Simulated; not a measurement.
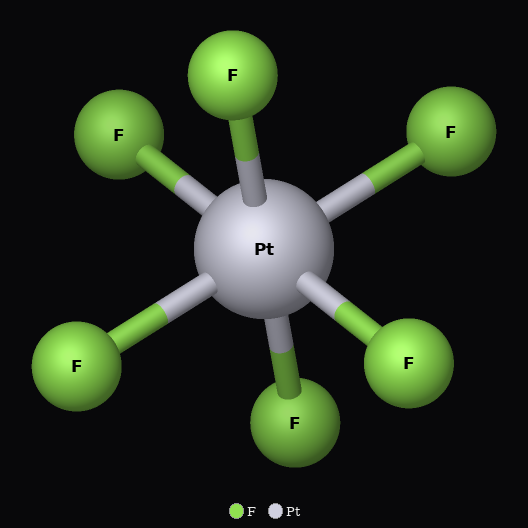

Charge −2, singlet. The geometry was computed by an optimisation with PBE0-D4/def2-TZVPD. No frequency run is at hand to confirm it as a minimum. Program: an electronic-structure code.

Tabulate HOMO energy (eV) at these levels: BHLYP-D4/def2-TZVPPD; CAM-B3LYP-D4/def2-TZVPPD; ωB97M-V/def2-QZVPPD; ωB97M-V/def2-SVPD; ωB97M-V/def2-TZVPPD; ωB97X-V/def2-TZVPPD.

```json
{"level": "BHLYP-D4/def2-TZVPPD", "HOMO energy (eV)": "−0.67"}
{"level": "CAM-B3LYP-D4/def2-TZVPPD", "HOMO energy (eV)": "−0.25"}
{"level": "ωB97M-V/def2-QZVPPD", "HOMO energy (eV)": "−1.28"}
{"level": "ωB97M-V/def2-SVPD", "HOMO energy (eV)": "−1.54"}
{"level": "ωB97M-V/def2-TZVPPD", "HOMO energy (eV)": "−1.31"}
{"level": "ωB97X-V/def2-TZVPPD", "HOMO energy (eV)": "−1.25"}
```

Time and hardware: 6 timed runs behind this (inputs of 7 atoms) needed 3.8 to 15 s of wall time each (median 8.5 s), on 2 threads of AMD EPYC 7R13, plus one NVIDIA H100 GPU for 5 of the runs. The hosts and some GPUs were shared, and the program was a development build.
